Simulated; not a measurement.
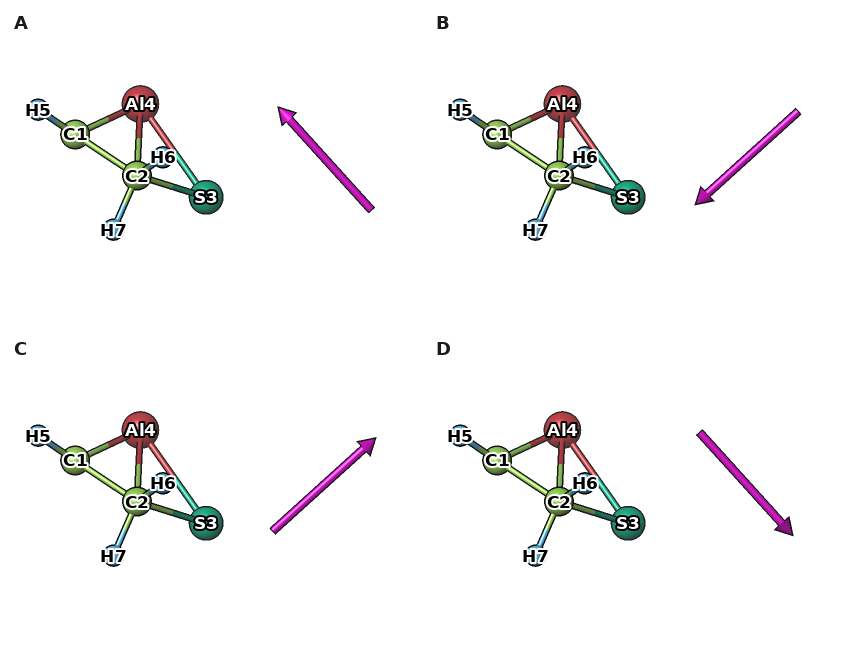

The same molecule four times, each with an arrow. The computed structure is the end point of a PBE-D4/def2-SVP optimisation. No frequency run is at hand to confirm it as a minimum. Level of theory: RKS PBE-D4/def2-SVP.

> Which arrow points along the dipole moment, from the negative to the positive end?

A. The dipole moment is 1.02 D; it points from the side of S3 to the side of H5 (the outermost atoms at the two ends).

Time and hardware: the run behind this (7 atoms in its input) took 24 s of wall time on 2 threads of Arm Neoverse V2. The host was shared with other jobs. The program was a development build.
